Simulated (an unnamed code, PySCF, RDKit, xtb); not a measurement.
# Isomers of GaSi2NH6Cl2, a sample narrowed down, part 2 of 3

A sample of isomers of GaSi2NH6Cl2 is drawn. Aim: find which of them has the lowest free energy at 298.15 K, then its properties. The sample is small against all isomers, and the most stable one of this formula need not be in it. One structure proposed beforehand is put among the starts (marked given), to see whether the search confirms or beats it.

xtb, the unnamed code and PySCF; isolated molecules. Earlier steps stand in the parts before.

### 5 Third filter: density-functional geometries

4 candidates are relaxed at PBE0-D4/def2-SVP (chosen among the lowest in one piece). The first, c030a:

File input.yaml:

```yaml
crystal:
  periodic: [false, false, false]
  atoms:
    - {symbol: Cl, position_ang: [-1.971280, 2.091040, -1.551750]}
    - {symbol: Cl, position_ang: [-2.521470, 1.378880, 1.968910]}
    - {symbol: Ga, position_ang: [-1.448540, 1.112570, 0.211630]}
    - {symbol: "N", position_ang: [0.025930, -0.048070, 0.267250]}
    - {symbol: Si, position_ang: [-0.311640, -1.693080, -0.189160]}
    - {symbol: Si, position_ang: [1.577350, 0.715670, 0.068070]}
    - {symbol: H, position_ang: [-0.261950, -1.867940, -1.649000]}
    - {symbol: H, position_ang: [-1.683730, -1.955560, 0.292640]}
    - {symbol: H, position_ang: [0.692790, -2.519800, 0.476940]}
    - {symbol: H, position_ang: [1.442660, 2.029490, 0.733130]}
    - {symbol: H, position_ang: [2.550730, -0.156630, 0.722530]}
    - {symbol: H, position_ang: [1.909150, 0.913420, -1.351200]}
basis:
  gaussian: {orbitals: def2-SVP}
hamiltonian: {xc: {name: PBE0}, dispersion: d4}
scf: {lower_state_search: "off"}
relax: {f_tol: 0.006}
```

The run is started by

```bash
$ dft run input.yaml --threads 2 --pin off --max-ram 6090MiB --events-out events.jsonl --progress --plain --runs-dir runs
```

Output:

```text
Warning: RAYON_NUM_THREADS=2 ignored (pool sized by the plan → 2); use --threads N
The last accepted step is kept in runs//last_step.txt (removed where the run ends without a failure and the disk answers)
Functional definition: PBE0
  name "PBE0"
  parameter a = 0.25
  parameter kappa = 0.804
  parameter beta = 0.06672455060314922
  exchange = (1 - a)*pbe_x(kappa = kappa, mu = beta*pi^2/3) + a*exact_x
  correlation = pbe_c(beta = beta)
these checks for a lower state are left out or cut short: stability, starts, cluster_reference, orbital_swaps, neighbouring_geometries, increment
1501 factors; integrals over basis functions are off by at most 6.5e-4 eV
mean field evaluation 1: about -94719.6804 eV, gradient 5.8e1 eV
mean field evaluation 2: about -94702.2879 eV, gradient 1.0e2 eV
mean field evaluation 4: about -94726.1360 eV, gradient 6.6e0 eV
mean field evaluation 8: about -94726.2309 eV, gradient 3.9e-2 eV
mean field evaluation 16: about -94726.2309 eV, gradient 8.4e-6 eV
mean field -94726.23093853 eV, -3481.1247792456 hartree, gradient 8.4e-6 eV, S^2 0.000000; 0 other end points of the search recorded, 0 dependent functions left out
the calculation of the forces begins
reference -94726.23097255 eV, -3481.1247804958 hartree; 53, 53 occupied and 95, 95 virtual orbitals, 1501 factors
relax step   1: F+E_penalty+E_count = -94726.62290974 eV  Δ(F+E_penalty+E_count) = +0.000e0 eV  max|allowed force component| = 1.329e0 eV/Å  Δτ_max = 0.0000 Å  (14 SCF iters, accepted)
these checks for a lower state are left out or cut short: stability, starts, cluster_reference, orbital_swaps, neighbouring_geometries, increment
1501 factors; integrals over basis functions are off by at most 7.0e-4 eV
mean field -94726.40927216 eV, -3481.1313328856 hartree, gradient 1.3e-6 eV, S^2 0.000000; 0 other end points of the search recorded, 0 dependent functions left out
the calculation of the forces begins
reference -94726.40930662 eV, -3481.1313341518 hartree; 53, 53 occupied and 95, 95 virtual orbitals, 1501 factors
relax step   2: F+E_penalty+E_count = -94726.79209370 eV  Δ(F+E_penalty+E_count) = -1.692e-1 eV  max|allowed force component| = 4.295e-1 eV/Å  Δτ_max = 0.1043 Å  (20 SCF iters, accepted)
these checks for a lower state are left out or cut short: stability, starts, cluster_reference, orbital_swaps, neighbouring_geometries, increment
1501 factors; integrals over basis functions are off by at most 7.0e-4 eV
mean field -94726.42431592 eV, -3481.1318857336 hartree, gradient 2.2e-6 eV, S^2 0.000000; 0 other end points of the search recorded, 0 dependent functions left out
the calculation of the forces begins
reference -94726.42435038 eV, -3481.1318870001 hartree; 53, 53 occupied and 95, 95 virtual orbitals, 1501 factors
relax step   3: F+E_penalty+E_count = -94726.80705943 eV  Δ(F+E_penalty+E_count) = -1.497e-2 eV  max|allowed force component| = 1.714e-1 eV/Å  Δτ_max = 0.0460 Å  (20 SCF iters, accepted)
[... from here on, the SCF cycles and remarks between the steps are left out ...]
relax step   4: F+E_penalty+E_count = -94726.82179615 eV  Δ(F+E_penalty+E_count) = -1.474e-2 eV  max|allowed force component| = 9.774e-2 eV/Å  Δτ_max = 0.1474 Å  (19 SCF iters, accepted)
relax step   5: F+E_penalty+E_count = -94726.83192370 eV  Δ(F+E_penalty+E_count) = -1.013e-2 eV  max|allowed force component| = 2.394e-1 eV/Å  Δτ_max = 0.1954 Å  (20 SCF iters, accepted)
relax step   6: F+E_penalty+E_count = -94726.84536855 eV  Δ(F+E_penalty+E_count) = -1.344e-2 eV  max|allowed force component| = 3.286e-1 eV/Å  Δτ_max = 0.1958 Å  (19 SCF iters, accepted)
relax step   7: F+E_penalty+E_count = -94726.86477467 eV  Δ(F+E_penalty+E_count) = -1.941e-2 eV  max|allowed force component| = 2.798e-1 eV/Å  Δτ_max = 0.1956 Å  (19 SCF iters, accepted)
relax step   8: F+E_penalty+E_count = -94726.88908173 eV  Δ(F+E_penalty+E_count) = -2.431e-2 eV  max|allowed force component| = 2.640e-1 eV/Å  Δτ_max = 0.1978 Å  (19 SCF iters, accepted)
relax step   9: F+E_penalty+E_count = -94726.91232699 eV  Δ(F+E_penalty+E_count) = -2.325e-2 eV  max|allowed force component| = 2.362e-1 eV/Å  Δτ_max = 0.1957 Å  (19 SCF iters, accepted)
relax step  10: F+E_penalty+E_count = -94726.93456475 eV  Δ(F+E_penalty+E_count) = -2.224e-2 eV  max|allowed force component| = 2.459e-1 eV/Å  Δτ_max = 0.1931 Å  (18 SCF iters, accepted)
relax step  11: F+E_penalty+E_count = -94726.95217161 eV  Δ(F+E_penalty+E_count) = -1.761e-2 eV  max|allowed force component| = 2.786e-1 eV/Å  Δτ_max = 0.1942 Å  (19 SCF iters, accepted)
relax step  12: F+E_penalty+E_count = -94726.96745934 eV  Δ(F+E_penalty+E_count) = -1.529e-2 eV  max|allowed force component| = 2.808e-1 eV/Å  Δτ_max = 0.1945 Å  (19 SCF iters, accepted)
relax step  13: F+E_penalty+E_count = -94726.98906533 eV  Δ(F+E_penalty+E_count) = -2.161e-2 eV  max|allowed force component| = 1.389e-1 eV/Å  Δτ_max = 0.1996 Å  (19 SCF iters, accepted)
relax step  14: F+E_penalty+E_count = -94726.99544775 eV  Δ(F+E_penalty+E_count) = -6.382e-3 eV  max|allowed force component| = 1.394e-1 eV/Å  Δτ_max = 0.1952 Å  (18 SCF iters, accepted)
relax step  15: F+E_penalty+E_count = -94726.99994320 eV  Δ(F+E_penalty+E_count) = -4.495e-3 eV  max|allowed force component| = 6.092e-2 eV/Å  Δτ_max = 0.0221 Å  (19 SCF iters, accepted)
relax step  16: F+E_penalty+E_count = -94727.00323364 eV  Δ(F+E_penalty+E_count) = -3.290e-3 eV  max|allowed force component| = 9.915e-2 eV/Å  Δτ_max = 0.0911 Å  (18 SCF iters, accepted)
relax step  17: F+E_penalty+E_count = -94727.00487494 eV  Δ(F+E_penalty+E_count) = -1.641e-3 eV  max|allowed force component| = 1.353e-1 eV/Å  Δτ_max = 0.1377 Å  (17 SCF iters, accepted)
relax step  18: F+E_penalty+E_count = -94727.00616769 eV  Δ(F+E_penalty+E_count) = -1.293e-3 eV  max|allowed force component| = 9.118e-2 eV/Å  Δτ_max = 0.0417 Å  (18 SCF iters, accepted)
relax step  19: F+E_penalty+E_count = -94727.00813535 eV  Δ(F+E_penalty+E_count) = -1.968e-3 eV  max|allowed force component| = 4.809e-2 eV/Å  Δτ_max = 0.0936 Å  (18 SCF iters, accepted)
relax step  20: F+E_penalty+E_count = -94727.00924389 eV  Δ(F+E_penalty+E_count) = -1.109e-3 eV  max|allowed force component| = 8.187e-2 eV/Å  Δτ_max = 0.0897 Å  (18 SCF iters, accepted)
relax step  21: F+E_penalty+E_count = -94727.01000149 eV  Δ(F+E_penalty+E_count) = -7.576e-4 eV  max|allowed force component| = 5.427e-2 eV/Å  Δτ_max = 0.0200 Å  (14 SCF iters, accepted)
relax step  22: F+E_penalty+E_count = -94727.01095751 eV  Δ(F+E_penalty+E_count) = -9.560e-4 eV  max|allowed force component| = 2.932e-2 eV/Å  Δτ_max = 0.0538 Å  (19 SCF iters, accepted)
relax step  23: F+E_penalty+E_count = -94727.01161103 eV  Δ(F+E_penalty+E_count) = -6.535e-4 eV  max|allowed force component| = 5.464e-2 eV/Å  Δτ_max = 0.0749 Å  (18 SCF iters, accepted)
relax step  24: F+E_penalty+E_count = -94727.01200731 eV  Δ(F+E_penalty+E_count) = -3.963e-4 eV  max|allowed force component| = 4.753e-2 eV/Å  Δτ_max = 0.0414 Å  (18 SCF iters, accepted)
relax step  25: F+E_penalty+E_count = -94727.01264303 eV  Δ(F+E_penalty+E_count) = -6.357e-4 eV  max|allowed force component| = 2.903e-2 eV/Å  Δτ_max = 0.0610 Å  (18 SCF iters, accepted)
relax step  26: F+E_penalty+E_count = -94727.01302787 eV  Δ(F+E_penalty+E_count) = -3.848e-4 eV  max|allowed force component| = 2.996e-2 eV/Å  Δτ_max = 0.0755 Å  (18 SCF iters, accepted)
relax step  27: F+E_penalty+E_count = -94727.01284094 eV  Δ(F+E_penalty+E_count) = +1.869e-4 eV  max|allowed force component| = 3.607e-2 eV/Å  Δτ_max = 0.0346 Å  (19 SCF iters, rejected (line search))
relax step  28: F+E_penalty+E_count = -94727.01313072 eV  Δ(F+E_penalty+E_count) = -1.029e-4 eV  max|allowed force component| = 8.784e-3 eV/Å  Δτ_max = 0.0157 Å  (14 SCF iters, accepted)
these checks for a lower state are left out or cut short: stability, starts, cluster_reference, orbital_swaps, neighbouring_geometries, increment
1503 factors; integrals over basis functions are off by at most 6.4e-4 eV
mean field -94726.62240371 eV, -3481.1391653254 hartree, gradient 1.8e-6 eV, S^2 0.000000; 0 other end points of the search recorded, 0 dependent functions left out
the calculation of the forces begins
reference -94726.62243707 eV, -3481.1391665515 hartree; 53, 53 occupied and 95, 95 virtual orbitals, 1503 factors
relax step  29: F+E_penalty+E_count = -94727.01314458 eV  Δ(F+E_penalty+E_count) = -1.385e-5 eV  max|allowed force component| = 4.800e-3 eV/Å  Δτ_max = 0.0058 Å  (13 SCF iters, accepted)
Total energy: -94727.01317794 eV, -3481.1535260137 hartree
Atom 0 at    -1.210706     3.206002    -0.214503 Å, force     0.001547    -0.000085     0.001059 eV/Å
Atom 1 at    -3.513394     0.458576     0.574005 Å, force     0.000915    -0.000840     0.001580 eV/Å
Atom 2 at    -1.544102     1.126066     0.128714 Å, force    -0.003161     0.000563    -0.004800 eV/Å
Atom 3 at    -0.094747     0.031522     0.013172 Å, force     0.001066    -0.001823     0.002004 eV/Å
Atom 4 at    -0.204896    -1.707924     0.266221 Å, force    -0.000600    -0.000508     0.000538 eV/Å
Atom 5 at     1.475597     0.745018    -0.366259 Å, force     0.002395     0.000268    -0.001363 eV/Å
Atom 6 at     0.244640    -2.446290    -0.953291 Å, force    -0.001404     0.001411     0.001612 eV/Å
Atom 7 at    -1.625251    -2.051191     0.561708 Å, force     0.003508     0.000697    -0.000678 eV/Å
Atom 8 at     0.659489    -2.129453     1.410618 Å, force    -0.001492     0.000693    -0.001533 eV/Å
Atom 9 at     1.888733     1.740126     0.666259 Å, force    -0.000629    -0.001289    -0.000905 eV/Å
Atom 10 at     2.457724    -0.382089    -0.384169 Å, force    -0.001710     0.001606     0.000239 eV/Å
Atom 11 at     1.466912     1.409628    -1.702486 Å, force    -0.000432    -0.000693     0.002246 eV/Å
Dipole moment:     0.194640    -0.190329    -0.008493 e Å
Checks for a lower state left out: stability, starts, cluster_reference, orbital_swaps, neighbouring_geometries, increment
```

Run time: 2.7 min. Hardware: 2 threads of Arm Neoverse V1, shared host; peak memory 0.4 GiB.

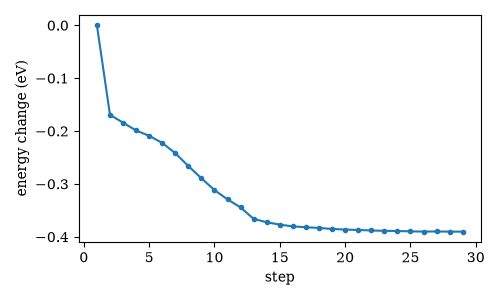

Energy along the run, all evaluated steps.

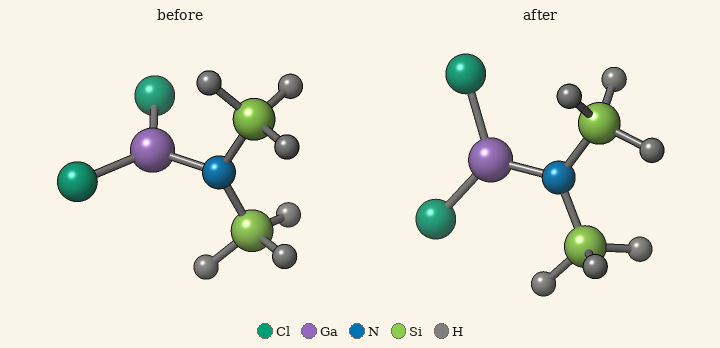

Before and after, at one scale.

After the run. Bond lengths: Cl1–Ga3 2.134 Å, Cl2–Ga3 2.126 Å, Ga3–N4 1.820 Å, N4–Si5 1.761 Å, N4–Si6 1.766 Å, Si5–H7 1.495 Å, Si5–H8 1.491 Å, Si5–H9 1.495 Å, Si6–H10 1.492 Å, Si6–H11 1.495 Å, Si6–H12 1.492 Å. Some angles: Cl1–Ga3–Cl2 119.0°, Cl1–Ga3–N4 116.8°, Cl2–Ga3–N4 124.2°, Ga3–N4–Si5 122.3°, Ga3–N4–Si6 118.6°, Si5–N4–Si6 119.0°, N4–Si5–H7 110.6°, N4–Si5–H8 108.4°, N4–Si5–H9 110.6°, N4–Si6–H10 111.5°.

### 6 After refinement

```csv
label,spin,r2SCAN-D4/def2-SVP (kcal/mol),"PBE0-D4/def2-SVP, relaxed (kcal/mol)",time,note
c030a,singlet,1.8,0.0,2.7 min,
c576d,singlet,0.0,1.4,67 s,
c576b,singlet,3.9,1.7,2 min,
c738b,singlet,8.0,3.3,1.9 min,rearranged to [Cl][SiH2][NH][SiH2][GaH][Cl] ‡
```

‡ marks the bonded skeleton alone, with all bonds drawn single: no Lewis structure was assigned that passes a check against the bond lengths.

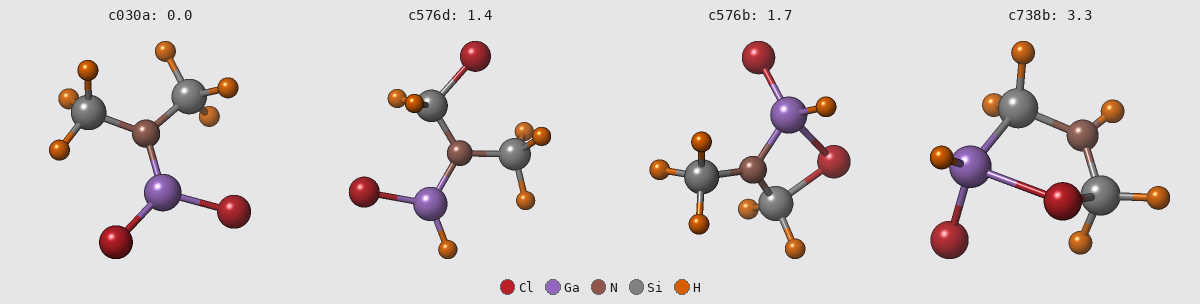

The relaxed structures, with energies at PBE0-D4/def2-SVP in kcal/mol.

### 7 Are they minima? Harmonic frequencies

The lowest few go on as finalists. In this search the thermal terms come from GFN2-xTB at its own nearest minimum. The first, c030a:

File start.xyz:

```xyz
12
c030a
Cl    -1.210706     3.206002    -0.214503
Cl    -3.513394     0.458576     0.574005
Ga    -1.544102     1.126066     0.128714
N     -0.094747     0.031522     0.013172
Si    -0.204896    -1.707924     0.266221
Si     1.475597     0.745018    -0.366259
H      0.244640    -2.446290    -0.953291
H     -1.625251    -2.051191     0.561708
H      0.659489    -2.129453     1.410618
H      1.888733     1.740126     0.666259
H      2.457724    -0.382089    -0.384169
H      1.466912     1.409628    -1.702486
```

The run is started by

```bash
$ xtb start.xyz --gfn 2 --ohess tight
```

Output, shortened:

```text
[...]
         ::                     SUMMARY                     ::
         :::::::::::::::::::::::::::::::::::::::::::::::::::::
         :: total energy             -19.935652295623 Eh    ::
         :: gradient norm              0.000224430303 Eh/a0 ::
         :: HOMO-LUMO gap              2.720605077206 eV    ::
         ::.................................................::
         :: SCC energy               -20.028106725594 Eh    ::
         :: -> isotropic ES            0.055120341948 Eh    ::
         :: -> anisotropic ES          0.002016224294 Eh    ::
         :: -> anisotropic XC          0.000002953272 Eh    ::
         :: -> dispersion             -0.012882000150 Eh    ::
         :: repulsion energy           0.092454429970 Eh    ::
         :: add. restraining           0.000000000000 Eh    ::
         :: total charge              -0.000000000000 e     ::
         :::::::::::::::::::::::::::::::::::::::::::::::::::::
[...]
          | TOTAL ENERGY              -19.935652295752 Eh   |
          | TOTAL ENTHALPY            -19.870298356767 Eh   |
          | TOTAL FREE ENERGY         -19.918326085901 Eh   |
          | GRADIENT NORM               0.000224406908 Eh/α |
[...]
```

### 8 Zero-point energy and free-energy terms

As xtb prints them, at 298.15 K, with its own treatment of low modes:

```csv
label,SMILES,spin,lowest mode (cm⁻¹),zero-point (kcal/mol),G − E (kcal/mol)
c030a,[SiH3][N]([SiH3])[Ga]([Cl])[Cl],singlet,72i,34.1,10.9
c576d,[SiH3][N]([SiH2]Cl)[GaH][Cl],singlet,17,33.6,9.2
c576b,[SiH3][N]1[SiH2][Cl][GaH]1[Cl] ‡,singlet,37,34.0,9.9
c738b,[Cl][SiH2][NH][SiH2][GaH][Cl] ‡,singlet,27,35.7,12.1
```

‡ marks the bonded skeleton alone, with all bonds drawn single: no Lewis structure was assigned that passes a check against the bond lengths.

c030a keeps an imaginary mode, so the thermal terms were not taken at a true minimum.

### 9 The final energy

Single points at CCSD(T)/def2-SVP + MP2/def2-TZVPP - MP2/def2-SVP on the refined geometries decide the order.

c030a, CCSD(T)/def2-SVP:

File input.yaml:

```yaml
crystal:
  periodic: [false, false, false]
  atoms:
    - symbol: Cl
      position_ang: [-1.210706, 3.206002, -0.214503]
    - symbol: Cl
      position_ang: [-3.513394, 0.458576, 0.574005]
    - symbol: Ga
      position_ang: [-1.544102, 1.126066, 0.128714]
    - symbol: "N"
      position_ang: [-0.094747, 0.031522, 0.013172]
    - symbol: Si
      position_ang: [-0.204896, -1.707924, 0.266221]
    - symbol: Si
      position_ang: [1.475597, 0.745018, -0.366259]
    - symbol: H
      position_ang: [0.244640, -2.446290, -0.953291]
    - symbol: H
      position_ang: [-1.625251, -2.051191, 0.561708]
    - symbol: H
      position_ang: [0.659489, -2.129453, 1.410618]
    - symbol: H
      position_ang: [1.888733, 1.740126, 0.666259]
    - symbol: H
      position_ang: [2.457724, -0.382089, -0.384169]
    - symbol: H
      position_ang: [1.466912, 1.409628, -1.702486]
basis:
  gaussian:
    orbitals: def2-SVP
correlation:
  method: ccsd_t
  frozen_orbitals: {"N": 1, H: 0, Ga: 9, Si: 5, Cl: 5}
```

The run is started by

```bash
$ dft run input.yaml --threads 2 --pin off --max-ram 6090MiB --events-out events.jsonl --progress --plain --runs-dir runs
```

Output, shortened:

```text
Warning: RAYON_NUM_THREADS=2 ignored (pool sized by the plan → 2); use --threads N
Functional definition: HF
  name "HF"
[...]
1415 factors; integrals over basis functions are off by at most 1.2e-3 eV
[...]
mean field -94627.15553539 eV, -3477.4838253359 hartree, gradient 1.6e-6 eV, S^2 0.000000; 0 other end points of the search recorded, 0 dependent functions left out
30 core orbitals not correlated: weight in the atoms' cores, before any rotation towards them, 1.000 or more for the frozen orbitals, at most 0.000 for the correlated occupied ones
reference -94627.15553539 eV, -3477.4838253359 hartree; 23, 23 occupied and 95, 95 virtual orbitals, 1415 factors
second order -22.82243657 eV of doubles, -0.00000000 eV of singles
cycle   1  -23.51522131 eV  change   -6.9e-1 eV  update   1.2e-1
[...]
cycle   9  -24.37689600 eV  change   -2.4e-5 eV  update   2.3e-5
perturbative correction -0.68969727 eV, -0.0253459072 hartree
Total energy: -94652.22212866 eV, -3478.4050056477 hartree
```

Run time: 48 s. Hardware: 2 threads of Arm Neoverse V1, shared host; peak memory 1 GiB.

### 10 c030a at MP2/def2-TZVPP

input.yaml, as its differences from that of step 9:

```diff
@@ -9,3 +9,3 @@
       position_ang: [-1.544102, 1.126066, 0.128714]
-    - symbol: "N"
+    - symbol: N
       position_ang: [-0.094747, 0.031522, 0.013172]
@@ -29,5 +29,5 @@
   gaussian:
-    orbitals: def2-SVP
+    orbitals: def2-TZVPP
 correlation:
-  method: ccsd_t
+  method: mp2
   frozen_orbitals: {"N": 1, H: 0, Ga: 9, Si: 5, Cl: 5}
```

The run is started by

```bash
$ dft run input.yaml --threads 2 --pin off --max-ram 6090MiB --events-out events.jsonl --progress --plain --runs-dir runs
```

Output, shortened:

```text
Warning: RAYON_NUM_THREADS=2 ignored (pool sized by the plan → 2); use --threads N
[... 2 set-up lines as earlier in the session ...]
[...]
1947 factors; integrals over basis functions are off by at most 1.2e-3 eV
[...]
mean field -94649.96530995 eV, -3478.3220690899 hartree, gradient 1.2e-6 eV, S^2 0.000000; 0 other end points of the search recorded, 0 dependent functions left out
30 core orbitals not correlated: weight in the atoms' cores, before any rotation towards them, 1.000 or more for the frozen orbitals, at most 0.000 for the correlated occupied ones
reference -94649.96530995 eV, -3478.3220690899 hartree; 23, 23 occupied and 278, 278 virtual orbitals, 1947 factors
second order -28.69829213 eV of doubles, -0.00000000 eV of singles
Total energy: -94678.66360208 eV, -3479.3767118735 hartree
```

Wall time 20 s (2 threads of Arm Neoverse V1, shared host); peak memory 1.2 GiB.

### 11 c576d at CCSD(T)/def2-SVP

File input.yaml:

```yaml
crystal:
  periodic: [false, false, false]
  atoms:
    - {symbol: Cl, position_ang: [0.689110, 0.387690, -2.209220]}
    - {symbol: Cl, position_ang: [4.803327, 2.198860, 0.984553]}
    - {symbol: Ga, position_ang: [3.030308, 1.375271, 1.895834]}
    - {symbol: N, position_ang: [1.833619, 0.858765, 0.600544]}
    - {symbol: Si, position_ang: [0.294261, 0.154812, 1.094908]}
    - {symbol: Si, position_ang: [2.281331, 1.093778, -1.071695]}
    - {symbol: H, position_ang: [-0.869848, 0.974370, 0.650571]}
    - {symbol: H, position_ang: [0.131777, -1.246068, 0.609902]}
    - {symbol: H, position_ang: [0.321616, 0.139747, 2.591542]}
    - {symbol: H, position_ang: [2.461325, 2.528301, -1.415137]}
    - {symbol: H, position_ang: [3.478255, 0.301222, -1.455489]}
    - {symbol: H, position_ang: [2.872519, 1.272212, 3.428204]}
basis:
  gaussian:
    orbitals: def2-SVP
correlation:
  method: ccsd_t
  frozen_orbitals: {"N": 1, H: 0, Ga: 9, Si: 5, Cl: 5}
```

The run is started by

```bash
$ dft run input.yaml --threads 2 --pin off --max-ram 6090MiB --events-out events.jsonl --progress --plain --runs-dir runs
```

Output, shortened:

```text
Warning: RAYON_NUM_THREADS=2 ignored (pool sized by the plan → 2); use --threads N
[... 2 set-up lines as earlier in the session ...]
[...]
1418 factors; integrals over basis functions are off by at most 1.2e-3 eV
[...]
mean field -94626.95800098 eV, -3477.4765660803 hartree, gradient 3.0e-6 eV, S^2 0.000000; 0 other end points of the search recorded, 0 dependent functions left out
30 core orbitals not correlated: weight in the atoms' cores, before any rotation towards them, 1.000 or more for the frozen orbitals, at most 0.000 for the correlated occupied ones
reference -94626.95800098 eV, -3477.4765660803 hartree; 23, 23 occupied and 95, 95 virtual orbitals, 1418 factors
second order -22.82768659 eV of doubles, -0.00000000 eV of singles
cycle   1  -23.50508637 eV  change   -6.8e-1 eV  update   1.2e-1
[...]
cycle   9  -24.36946032 eV  change   -2.8e-5 eV  update   2.9e-5
perturbative correction -0.68784193 eV, -0.0252777246 hartree
Total energy: -94652.01530323 eV, -3478.3974049535 hartree
```

Wall time 47 s (2 threads of Arm Neoverse V1, shared host); peak memory 1 GiB.

(Continued in part 3 of 3.)
